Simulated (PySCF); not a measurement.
# BC (quartet) at other levels of theory

Aim: see what other levels and later steps give for BC (quartet).

The runs use PySCF 2.14.0; each script names its method and basis.

7 further runs of the same task are left out: 7 that didn't finish.

## Step 1: The starting structure

BC (quartet): 2 atoms, charge 0, spin multiplicity 4.

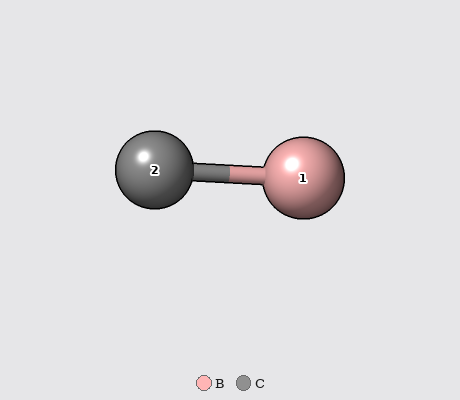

Start geometry, drawn with boron pink, carbon grey; atoms are numbered from 1 in the order of the file.

## Step 2: The run that the others are compared with

input.py reads:

```python
from pyscf import gto, scf

mol = gto.M(
    atom='B 0 0 0; C 0 0 1.601',
    basis='cc-pvdz',
    charge=0,
    spin=3,
    symmetry=True,
    verbose=4,
)
mf = scf.ROHF(mol)
mf = mf.density_fit(auxbasis='def2-universal-jkfit')
mf.kernel()
mf.analyze()
print('orbital energies (hartree):', mf.mo_energy[..., max(0, mol.nelec[1]-3):mol.nelec[0]+3].round(4))
```

Launch:

```console
> OMP_NUM_THREADS=1 python input.py
```

The program printed:

```text
PySCF version 2.14.0

[INPUT] verbose = 4
[INPUT] num. atoms = 2
[INPUT] num. electrons = 11
[INPUT] charge = 0
[INPUT] spin (= nelec alpha-beta = 2S) = 3
[INPUT] symmetry True subgroup None
[INPUT] Mole.unit = angstrom
[INPUT] Symbol           X                Y                Z      unit          X                Y                Z       unit  Magmom
[INPUT]  1 B      0.000000000000   0.000000000000   0.000000000000 AA    0.000000000000   0.000000000000   0.000000000000 Bohr   0.0
[INPUT]  2 C      0.000000000000   0.000000000000   1.601000000000 AA    0.000000000000   0.000000000000   3.025451525429 Bohr   0.0

nuclear repulsion = 9.91587528269831
point group symmetry = Coov
symmetry origin: [0.         0.         1.65024629]
symmetry axis x: [1. 0. 0.]
symmetry axis y: [0. 1. 0.]
symmetry axis z: [0. 0. 1.]
num. orbitals of irrep A1 = 12
num. orbitals of irrep E1x = 6
num. orbitals of irrep E1y = 6
num. orbitals of irrep E2x = 2
num. orbitals of irrep E2y = 2
number of shells = 10
number of NR pGTOs = 52
number of NR cGTOs = 28
basis = cc-pvdz
ecp = {}

******** <class 'pyscf.df.df_jk.DFSymAdaptedROHF'> ********
method = DFSymAdaptedROHF
initial guess = minao
damping factor = 0
level_shift factor = 0
DIIS = <class 'pyscf.scf.diis.CDIIS'>
diis_start_cycle = 1
diis_space = 8
diis_damp = 0
SCF conv_tol = 1e-09
SCF conv_tol_grad = None
SCF max_cycles = 50
direct_scf = False
num. doubly occ = 4  num. singly occ = 3
Freeze 0 electrons in irreps []
    11 free electrons in irreps A1 E1x E1y E2x E2y
Set gradient conv threshold to 3.16228e-05
******** <class 'pyscf.df.df.DF'> ********
auxbasis = def2-universal-jkfit
init E= -62.0541765241496
HOMO (A1) = -0.0970483620763209  LUMO (E1y) = 0.112737941223678
cycle= 1 E= -62.2766635778083  delta_E= -0.222  |g|= 0.185  |ddm|= 1.04
HOMO (E1y) = -0.23765391756198  LUMO (E1y) = 0.0986090539244087
cycle= 2 E= -62.3011533284887  delta_E= -0.0245  |g|= 0.116  |ddm|= 0.339
HOMO (E1y) = -0.176476484352121  LUMO (E1y) = 0.115537462973483
cycle= 3 E= -62.3067904164101  delta_E= -0.00564  |g|= 0.0371  |ddm|= 0.135
HOMO (E1y) = -0.176229374748336  LUMO (E1y) = 0.125089699396687
cycle= 4 E= -62.307946902286  delta_E= -0.00116  |g|= 0.0219  |ddm|= 0.0582
HOMO (E1y) = -0.173722585135034  LUMO (E1y) = 0.122278247983564
cycle= 5 E= -62.3083611150384  delta_E= -0.000414  |g|= 0.00512  |ddm|= 0.0351
HOMO (E1y) = -0.173220384302717  LUMO (E1y) = 0.121318890153256
cycle= 6 E= -62.3084932567271  delta_E= -0.000132  |g|= 0.0046  |ddm|= 0.0161
HOMO (E1y) = -0.173139556341141  LUMO (E1y) = 0.121156034188242
cycle= 7 E= -62.3085665238506  delta_E= -7.33e-05  |g|= 0.00498  |ddm|= 0.00852
HOMO (E1y) = -0.172267229326582  LUMO (E1y) = 0.122561931609294
cycle= 8 E= -62.3080743672239  delta_E= 0.000492  |g|= 0.00226  |ddm|= 0.0878
HOMO (E1y) = -0.171486893584729  LUMO (E1y) = 0.122824183221618
cycle= 9 E= -62.3080314450673  delta_E= 4.29e-05  |g|= 0.00222  |ddm|= 0.027
HOMO (E1y) = -0.171162912747198  LUMO (E1y) = 0.123026521789019
cycle= 10 E= -62.308034547087  delta_E= -3.1e-06  |g|= 0.000507  |ddm|= 0.00881
HOMO (E1y) = -0.170880940219547  LUMO (E1y) = 0.12302980320303
cycle= 11 E= -62.3080349953623  delta_E= -4.48e-07  |g|= 0.000129  |ddm|= 0.00217
HOMO (E1y) = -0.170941005694654  LUMO (E1y) = 0.123005034337188
cycle= 12 E= -62.3080350158441  delta_E= -2.05e-08  |g|= 2.96e-05  |ddm|= 0.000465
HOMO (E1y) = -0.170942411691937  LUMO (E1y) = 0.123015557183739
cycle= 13 E= -62.3080350151642  delta_E= 6.8e-10  |g|= 1.77e-05  |ddm|= 0.00013
HOMO (E1y) = -0.170939517297637  LUMO (E1y) = 0.123013184708168
Extra cycle  E= -62.308035015553  delta_E= -3.89e-10  |g|= 6.97e-06  |ddm|= 2.08e-05
converged SCF energy = -62.308035015553
**** SCF Summaries ****
Total Energy =                         -62.308035015552981
Nuclear Repulsion Energy =               9.915875282698314
One-electron Energy =                 -102.528928629756479
Two-electron Energy =                   30.305018331505174
Two-electron Coulomb Energy =           39.152659417573872
DFT Exchange-Correlation Energy =       -8.847641086068698
Wave-function symmetry = Coov
occupancy for each irrep:     A1  E1x  E1y  E2x  E2y
double occ                     4    0    0    0    0
single occ                     1    1    1    0    0
**** MO energy ****
                          Roothaan           | alpha              | beta
MO #1   (A1  #1 ) energy= -11.3081801737873  | -11.3253234180364  | -11.2910369295339  occ= 2
MO #2   (A1  #2 ) energy= -7.72433870823675  | -7.73387817331704  | -7.71479924263889  occ= 2
MO #3   (A1  #3 ) energy= -0.836011801041045 | -0.945483146767597 | -0.726541242247079 occ= 2
MO #4   (A1  #4 ) energy= -0.463446384936779 | -0.55541070382752  | -0.371482120922788 occ= 2
MO #5   (A1  #5 ) energy= -0.203473101228383 | -0.427503771847012 | 0.0205585324896269 occ= 1
MO #6   (E1x #1 ) energy= -0.170939517297637 | -0.413729892064634 | 0.0718514212344636 occ= 1
MO #7   (E1y #1 ) energy= -0.170939517297637 | -0.413729892064634 | 0.0718514212344639 occ= 1
MO #8   (E1x #2 ) energy= 0.123013184708168  | 0.0686421245445918 | 0.177383854388809  occ= 0
MO #9   (E1y #2 ) energy= 0.123013184708168  | 0.0686421245445922 | 0.17738385438881   occ= 0
MO #10  (A1  #6 ) energy= 0.250642864863989  | 0.230693850351643  | 0.270591929635367  occ= 0
MO #11  (E1x #3 ) energy= 0.458101790032545  | 0.433599358781488  | 0.482604309998914  occ= 0
MO #12  (E1y #3 ) energy= 0.458101790032545  | 0.433599358781489  | 0.482604309998915  occ= 0
MO #13  (A1  #7 ) energy= 0.482301074710047  | 0.450784273786815  | 0.513817583114488  occ= 0
MO #14  (A1  #8 ) energy= 0.575488236462248  | 0.531136928589772  | 0.619839661757268  occ= 0
MO #15  (A1  #9 ) energy= 0.685361188404425  | 0.642001619074627  | 0.728720723872969  occ= 0
MO #16  (E1x #4 ) energy= 0.757570338430057  | 0.710983017021344  | 0.80415738555423   occ= 0
MO #17  (E1y #4 ) energy= 0.757570338430057  | 0.710983017021346  | 0.804157385554232  occ= 0
MO #18  (E2x #1 ) energy= 0.857786443805651  | 0.826295565692383  | 0.889277321918918  occ= 0
MO #19  (E2y #1 ) energy= 0.857786443805651  | 0.826295565692384  | 0.889277321918919  occ= 0
MO #20  (E1x #5 ) energy= 0.942823276817903  | 0.896529603838195  | 0.989116918489963  occ= 0
MO #21  (E1y #5 ) energy= 0.942823276817903  | 0.896529603838195  | 0.989116918489962  occ= 0
MO #22  (A1  #10) energy= 1.09482189250674   | 1.0645582268846    | 1.12508556586901   occ= 0
MO #23  (A1  #11) energy= 1.3723783640502    | 1.33751421067967   | 1.40724252709797   occ= 0
MO #24  (E2x #2 ) energy= 1.45686034847065   | 1.3990878175781    | 1.51463287936321   occ= 0
MO #25  (E2y #2 ) energy= 1.45686034847065   | 1.3990878175781    | 1.51463287936321   occ= 0
MO #26  (E1x #6 ) energy= 1.74618319868926   | 1.7067332955692    | 1.78563314540403   occ= 0
MO #27  (E1y #6 ) energy= 1.74618319868926   | 1.7067332955692    | 1.78563314540403   occ= 0
MO #28  (A1  #12) energy= 2.01287025150431   | 1.97863714153726   | 2.04710338094059   occ= 0
 ** Mulliken pop on meta-lowdin orthogonal AOs  **
 ** Mulliken pop  **
pop of  0 B 1s            1.99996
pop of  0 B 2s            1.48577
pop of  0 B 3s            0.00764
pop of  0 B 2px           0.28186
pop of  0 B 2py           0.28186
pop of  0 B 2pz           0.75347
pop of  0 B 3px           0.00011
pop of  0 B 3py           0.00011
pop of  0 B 3pz           0.01127
pop of  0 B 3dxy          0.00000
pop of  0 B 3dyz          0.00382
pop of  0 B 3dz^2         0.00370
pop of  0 B 3dxz          0.00382
pop of  0 B 3dx2-y2       0.00000
pop of  1 C 1s            1.99999
pop of  1 C 2s            1.66974
pop of  1 C 3s            0.00867
pop of  1 C 2px           0.70945
pop of  1 C 2py           0.70945
pop of  1 C 2pz           1.05264
pop of  1 C 3px           0.00257
pop of  1 C 3py           0.00257
pop of  1 C 3pz           0.00185
pop of  1 C 3dxy          0.00000
pop of  1 C 3dyz          0.00218
pop of  1 C 3dz^2         0.00529
pop of  1 C 3dxz          0.00218
pop of  1 C 3dx2-y2       0.00000
 ** Mulliken atomic charges  **
charge of    0B =      0.16660
charge of    1C =     -0.16660
Dipole moment(X, Y, Z, Debye):  0.00000,  0.00000, -1.64758
orbital energies (hartree): [-7.7243 -0.836  -0.4634 -0.2035 -0.1709 -0.1709  0.123   0.123   0.2506]
```

It took 1.2 s on 1 thread of Arm Neoverse N1, shared host; peak memory 0.12 GiB.

It gives: E(SCF) = -62.308035 Eh, 13 cycles, μ = 1.65 D.

The bond length is a typed value, not an optimised one. The quartet is typed in the script; nothing here shows that it is the ground state.

## Step 3: CCSD(T)

Run 1 changes step after the SCF: analyze → ccsd(t); frozen orbitals: none → 2.

Changes to input.py since step 2:

```diff
@@ -1,2 +1,2 @@
-from pyscf import gto, scf
+from pyscf import gto, scf, cc
 
@@ -13,3 +13,6 @@
 mf.kernel()
-mf.analyze()
+mycc = cc.CCSD(mf, frozen=2)
+mycc.kernel()
+mycc.ccsd_t()
+mf.dip_moment()
 print('orbital energies (hartree):', mf.mo_energy[..., max(0, mol.nelec[1]-3):mol.nelec[0]+3].round(4))
```

Launch:

```console
> OMP_NUM_THREADS=1 python input.py
```

The program printed:

```text
[... 49 set-up lines left out, the same as in an earlier log ...]
init E= -62.0541765241496
HOMO (A1) = -0.0970483620763209  LUMO (E1y) = 0.112737941223678
cycle= 1 E= -62.2766635778083  delta_E= -0.222  |g|= 0.185  |ddm|= 1.04
HOMO (E1y) = -0.23765391756198  LUMO (E1y) = 0.0986090539244087
cycle= 2 E= -62.3011533284887  delta_E= -0.0245  |g|= 0.116  |ddm|= 0.339
HOMO (E1y) = -0.176476484352121  LUMO (E1y) = 0.115537462973483
cycle= 3 E= -62.3067904164101  delta_E= -0.00564  |g|= 0.0371  |ddm|= 0.135
HOMO (E1y) = -0.176229374748336  LUMO (E1y) = 0.125089699396687
cycle= 4 E= -62.307946902286  delta_E= -0.00116  |g|= 0.0219  |ddm|= 0.0582
HOMO (E1y) = -0.173722585135034  LUMO (E1y) = 0.122278247983564
cycle= 5 E= -62.3083611150384  delta_E= -0.000414  |g|= 0.00512  |ddm|= 0.0351
HOMO (E1y) = -0.173220384302717  LUMO (E1y) = 0.121318890153256
cycle= 6 E= -62.3084932567271  delta_E= -0.000132  |g|= 0.0046  |ddm|= 0.0161
HOMO (E1y) = -0.173139556341141  LUMO (E1y) = 0.121156034188242
cycle= 7 E= -62.3085665238506  delta_E= -7.33e-05  |g|= 0.00498  |ddm|= 0.00852
HOMO (E1y) = -0.172267229326582  LUMO (E1y) = 0.122561931609294
cycle= 8 E= -62.3080743672239  delta_E= 0.000492  |g|= 0.00226  |ddm|= 0.0878
HOMO (E1y) = -0.171486893584729  LUMO (E1y) = 0.122824183221618
cycle= 9 E= -62.3080314450673  delta_E= 4.29e-05  |g|= 0.00222  |ddm|= 0.027
HOMO (E1y) = -0.171162912747198  LUMO (E1y) = 0.123026521789019
cycle= 10 E= -62.308034547087  delta_E= -3.1e-06  |g|= 0.000507  |ddm|= 0.00881
HOMO (E1y) = -0.170880940219547  LUMO (E1y) = 0.12302980320303
cycle= 11 E= -62.3080349953623  delta_E= -4.48e-07  |g|= 0.000129  |ddm|= 0.00217
HOMO (E1y) = -0.170941005694654  LUMO (E1y) = 0.123005034337188
cycle= 12 E= -62.3080350158441  delta_E= -2.05e-08  |g|= 2.96e-05  |ddm|= 0.000465
HOMO (E1y) = -0.170942411691937  LUMO (E1y) = 0.123015557183739
cycle= 13 E= -62.3080350151642  delta_E= 6.8e-10  |g|= 1.77e-05  |ddm|= 0.00013
HOMO (E1y) = -0.170939517297637  LUMO (E1y) = 0.123013184708168
Extra cycle  E= -62.308035015553  delta_E= -3.89e-10  |g|= 6.97e-06  |ddm|= 2.08e-05
converged SCF energy = -62.308035015553

WARN: RCCSD method does not support ROHF method. ROHF object is converted to UHF object and UCCSD method is called.

******** <class 'pyscf.cc.dfuccsd.UCCSD'> ********
CC2 = 0
CCSD nocc = (np.int64(5), np.int64(2)), nmo = (26, 26)
frozen orbitals 2
max_cycle = 50
direct = 0
conv_tol = 1e-07
conv_tol_normt = 1e-06
diis_space = 6
diis_start_cycle = 0
diis_start_energy_diff = 1e+09
Init t2, MP2 energy = -0.144343596552347
Init E_corr(UCCSD) = -0.14769590244577
cycle = 1  E_corr(UCCSD) = -0.163524706617986  dE = -0.0158288042  norm(t1,t2) = 0.0904894
cycle = 2  E_corr(UCCSD) = -0.171363264309613  dE = -0.00783855769  norm(t1,t2) = 0.037591
cycle = 3  E_corr(UCCSD) = -0.173958644960808  dE = -0.00259538065  norm(t1,t2) = 0.0243539
cycle = 4  E_corr(UCCSD) = -0.176301630598984  dE = -0.00234298564  norm(t1,t2) = 0.0109679
cycle = 5  E_corr(UCCSD) = -0.176148403922084  dE = 0.000153226677  norm(t1,t2) = 0.00440021
cycle = 6  E_corr(UCCSD) = -0.176176046915096  dE = -2.7642993e-05  norm(t1,t2) = 0.0021714
cycle = 7  E_corr(UCCSD) = -0.176251918235379  dE = -7.58713203e-05  norm(t1,t2) = 0.00132633
cycle = 8  E_corr(UCCSD) = -0.176231727040854  dE = 2.01911945e-05  norm(t1,t2) = 0.00066564
cycle = 9  E_corr(UCCSD) = -0.176242520344699  dE = -1.07933038e-05  norm(t1,t2) = 0.000285255
cycle = 10  E_corr(UCCSD) = -0.17624387336191  dE = -1.35301721e-06  norm(t1,t2) = 7.15528e-05
cycle = 11  E_corr(UCCSD) = -0.17624290431106  dE = 9.69050851e-07  norm(t1,t2) = 2.93799e-05
cycle = 12  E_corr(UCCSD) = -0.176241947099022  dE = 9.57212038e-07  norm(t1,t2) = 1.29037e-05
cycle = 13  E_corr(UCCSD) = -0.176241420074445  dE = 5.27024577e-07  norm(t1,t2) = 3.75374e-06
cycle = 14  E_corr(UCCSD) = -0.176241405891165  dE = 1.41832802e-08  norm(t1,t2) = 1.21985e-06
cycle = 15  E_corr(UCCSD) = -0.176241407879642  dE = -1.98847774e-09  norm(t1,t2) = 5.77929e-07
UCCSD converged
E(UCCSD) = -62.48427642343263  E_corr = -0.1762414078796424
UCCSD(T) correction = -0.00972384301138755
Dipole moment(X, Y, Z, Debye):  0.00000,  0.00000, -1.64758
orbital energies (hartree): [-7.7243 -0.836  -0.4634 -0.2035 -0.1709 -0.1709  0.123   0.123   0.2506]
```

Wall time 4.6 s (1 thread of Arm Neoverse N1, shared host); peak memory 0.14 GiB.

Outcome: E(SCF) = -62.308035 Eh (no change), 13 cycles, E(CCSD) − E(SCF) = -0.17624 Eh, (T) = -0.00972 Eh, μ = 1.65 D (of the SCF density).

[end of part 1 of 3]
